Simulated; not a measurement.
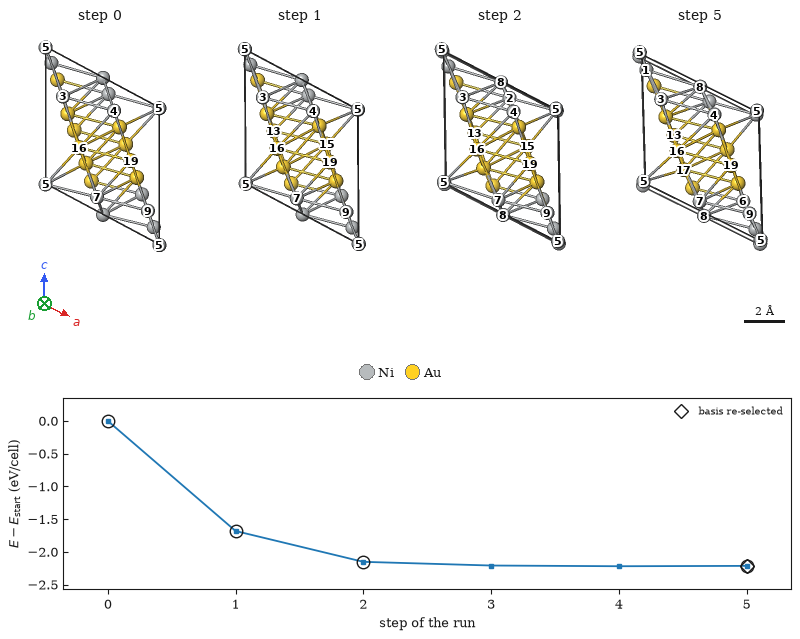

Frames of a relaxation of solid NiAu (a generated structure, set up in P1) (coarse preliminary run), marked on the history of the run. Style: ball-and-stick. Shown: the cell of the calculation, along the b axis.

Case: elements placed on the fcc lattice with like neighbours.

The calculation used an electronic-structure code, DFT PBEsol, scalar-relativistic, plane waves, PAW.

Input
```yaml
crystal:
  lattice:
    - [-5.79963336, 3.86642224, 1.93321112]
    - [5.79963336, 3.86642224, -1.93321112]
    - [-1.93321112, -3.86642224, -5.79963336]
  atoms:
    - { symbol: Ni, position: [0.051494743, 0.3554005009, 0.9038245018], spin: 2.0 }
    - { symbol: Ni, position: [0.5534562131, 0.8465968967, 0.8999546056], spin: 2.0 }
    - { symbol: Ni, position: [0.1531610381, 0.0524542045, 0.7042244491], spin: 2.0 }
    - { symbol: Ni, position: [0.6016816643, 0.2027052315, 0.7992617601], spin: 2.0 }
    - { symbol: Ni, position: [0.9999336572, 0.9975687568, 0.9945911939], spin: 2.0 }
    - { symbol: Ni, position: [0.8463299719, 0.9482843463, 0.2977869753], spin: 2.0 }
    - { symbol: Ni, position: [0.4528968474, 0.1463228862, 0.1021767676], spin: 2.0 }
    - { symbol: Ni, position: [0.5050226797, 0.5016431285, 0.9963252837], spin: 2.0 }
    - { symbol: Ni, position: [0.8987167872, 0.2945013199, 0.200491014], spin: 2.0 }
    - { symbol: Ni, position: [0.9503241835, 0.6456716112, 0.1039105056], spin: 2.0 }
    - { symbol: Au, position: [0.1041862373, 0.704196895, 0.8048069304] }
    - { symbol: Au, position: [0.1947460079, 0.3977412784, 0.5965733113] }
    - { symbol: Au, position: [0.2523216004, 0.7501319663, 0.5014882084] }
    - { symbol: Au, position: [0.650122892, 0.5534205093, 0.7013166497] }
    - { symbol: Au, position: [0.70448193, 0.9031321396, 0.5997466345] }
    - { symbol: Au, position: [0.2958609874, 0.0951934537, 0.3946220074] }
    - { symbol: Au, position: [0.3552785682, 0.4518015779, 0.3068556776] }
    - { symbol: Au, position: [0.402707822, 0.7944685275, 0.196961754] }
    - { symbol: Au, position: [0.7496106471, 0.2533080479, 0.5007083626] }
    - { symbol: Au, position: [0.8009991117, 0.5976274668, 0.4000032218] }
  symmetry: { detect: false }
basis:
  ecutwfc: 420
kpoints:
  mp_grid: { grid: [2, 2, 2], shift: [0.5, 0.5, 0.5] }
hamiltonian:
  xc: pbesol
scf:
  occupations: { method: gaussian, width: 0.1 }
  lower_state_search: "off"
output:
  forces: true
  stress: true
  eigenvalues: true
  populations: true
magnetization:
  spin_polarized: true
relax:
  adjacent_minimum: "off"
  f_tol: 0.04
  max_steps: 50
  cell: { stress_tol: 0.3 }
```

Run as
```bash
dft run input.yaml --threads 4 --pin off --max-ram 9216MiB --backend cpu --events-out ev --progress --plain --runs-dir out
```

What happens along the run?

The largest moves relative to the cell, 0.23 Å, are those of Ni2 and Ni7. Ni2 goes roughly along [1 2 1]. Largest moves by element: Ni 0.23 Å, Au 0.22 Å. The volume changes by −4.7 %, with a = b 7.233 → 7.301 Å (+0.9 %), c 7.233 → 6.927 Å (−4.2 %), α 106.6° → 110.8°, β 106.6° → 105.4°, γ 115.4° → 114.2°. Some distances before and after: Ni2–Ni8 2.687 → 3.076 Å, Ni4–Ni7 2.758 → 2.401 Å, Ni5–Ni6 2.770 → 2.440 Å, Ni5–Ni7 2.746 → 3.076 Å. The space group (tolerance 0.01 Å) goes from P1 (No. 1) to C2 (No. 5). After 4 accepted moves (5 points after the start) the energy has fallen by 2.213 eV per cell of the calculation. The largest force component goes from 2.8 to 0.02 eV/Å. Pressure: −4.93 GPa at the start and 0.02 GPa at the end. At 1 point the geometry stayed and the basis and grid were re-selected for the new cell (energy shift of 5.3 meV per cell of the calculation at most each time). The program noted that the starting moments weren't kept. From step 0 to 1: Au17 moves most (0.19 Å), volume −3.6 %, energy −1.680 eV per cell of the calculation. From step 1 to 2: Ni atoms move most (0.13 Å), volume −0.9 %, energy −0.471 eV per cell of the calculation. From step 2 to 5: Ni atoms move most (0.06 Å), volume −0.2 %, energy −61.8 meV per cell of the calculation.

```json
{"step": "0", "E − E(0), meV/atom": "0.00", "largest force component, eV/Å": "2.7854", "pressure, GPa": "-4.93", "volume, Å³/atom": "14.450", "note": ""}
{"step": "1", "E − E(0), meV/atom": "-84.01", "largest force component, eV/Å": "0.8729", "pressure, GPa": "-1.07", "volume, Å³/atom": "13.926", "note": ""}
{"step": "2", "E − E(0), meV/atom": "-107.53", "largest force component, eV/Å": "0.2892", "pressure, GPa": "-0.08", "volume, Å³/atom": "13.802", "note": ""}
{"step": "3", "E − E(0), meV/atom": "-110.35", "largest force component, eV/Å": "0.1320", "pressure, GPa": "0.01", "volume, Å³/atom": "13.788", "note": ""}
{"step": "4", "E − E(0), meV/atom": "-110.89", "largest force component, eV/Å": "0.0200", "pressure, GPa": "0.01", "volume, Å³/atom": "13.777", "note": ""}
{"step": "5", "E − E(0), meV/atom": "-110.63", "largest force component, eV/Å": "0.0201", "pressure, GPa": "0.02", "volume, Å³/atom": "13.777", "note": "same geometry, new basis"}
```

Limits of the set-up: the k-point mesh is coarse for a cell with partly filled bands.

The PBEsol cell relaxation behind this (20 atoms in its input) took 2.3 min on 4 threads of AMD EPYC 9R45 (Zen 5), with a peak memory of 1.8 GiB. The host was shared with other jobs. The program was a development build.
